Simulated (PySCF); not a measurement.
Single-point calculation, with input and output: SiF3

System: SiF3, multiplicity 2, SMILES F[Si](F)F.
Method: B2PLYP/def2-TZVPP, UKS (PySCF 2.14.0).

The geometry was optimised with PBE0-D4/def2-TZVP.

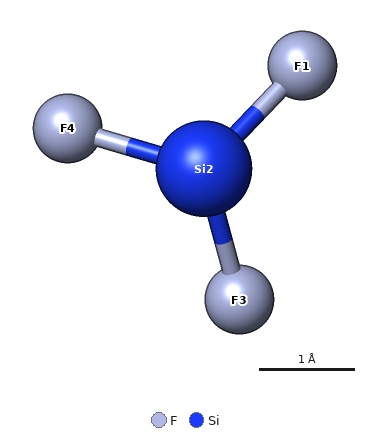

**Figure 1.** The input geometry (ball-and-stick view, seen on its broad side; atoms are numbered from 1 in the order of the input).

## Summary

- outcome: converged
- total energy: −589.046391 hartree
- SCF energy: −588.778492 hartree
- basis functions: 135
- ⟨S²⟩: 0.751
- dipole moment: 1.33 D
- hardware: 1 thread of AMD EPYC (Zen 5), 24 GiB of memory available, shared host
- wall time: 17 s
- peak memory: 0.83 GiB

## Input file (input.py)
```python
# F[Si](F)F
from pyscf import gto, dft, mp

mol = gto.M(
    atom='input.xyz',
    verbose=3,
    max_memory=1860,
    charge=0,
    basis='def2-tzvpp',
    spin=1,
)

calc0 = dft.UKS(mol, xc='0.53*HF + 0.47*B88, 0.73*LYP')
calc0.conv_tol = 1e-10
calc0.grids.level = 5
calc0.kernel()
if not calc0.converged:
    calc0 = calc0.newton().run(calc0.mo_coeff, calc0.mo_occ)

pt = mp.MP2(calc0, frozen=8).run()
e_tot = calc0.e_tot + 0.27 * pt.e_corr
print('PT2 part  %.8f' % (0.27 * pt.e_corr))
print('E(%s) = %.9f' % ('B2PLYP', e_tot))
```

## File input.xyz
```
4
F3Si
F      0.749824    -0.497607     1.155778
Si    -0.304945     0.200936     0.207119
F     -0.988162    -0.922583    -0.671167
F      0.480283     1.169050    -0.765409
```

Launched with:
```bash
OMP_NUM_THREADS=1 python input.py
```

## Output
```
WARN: HOMO -0.193485250772063 >= LUMO -0.193485250772071

converged SCF energy = -588.778491813559  <S^2> = 0.75148444  2S+1 = 2.0014839
E(UMP2) = -589.770709750103  E_corr = -0.992217936543977
E(SCS-UMP2) = -589.737452053475  E_corr = -0.958960239915552
PT2 part  -0.26789884
E(B2PLYP) = -589.046390656
```
